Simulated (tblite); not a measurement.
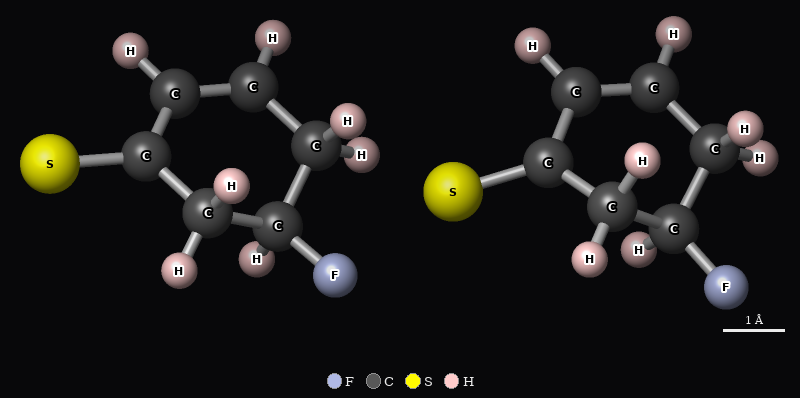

Two geometries of C₆H₇FS, drawn at one scale. One is the start of a relaxation, the other its converged end. Style: ball-and-stick. Shown at a tilt.

All numbers below come from GFN2-xTB geometry optimisation, gas phase in tblite. 

Question: Which one is relaxed?

Answer: The left one is the relaxed one. After 63 geometry steps the energy has fallen by 8.26 kcal/mol. The S atom moves most after the best rigid fit: 0.64 Å. By element the largest moves are S 0.64 Å, H 0.49 Å, F 0.32 Å, C 0.17 Å. Near-neighbour distances that change, for instance: C–C 1.466 → 1.435 Å, C–H 1.122 → 1.096 Å, C–F 1.358 → 1.381 Å, C–C 1.472 → 1.490 Å. Bond angles that change, for instance: C–C–C 102.2° → 110.9°, H–C–H 114.7° → 107.5°, C–C–C 104.5° → 110.7°. Groups turn about C–C by about 30°, C–C by about 25°.

Timing: the GFN2-xTB geometry optimisation behind this (15 atoms in its input) took 0.61 s of wall time on one thread of Arm Neoverse N1, with a peak memory of 0.18 GiB. The host was shared with other jobs.
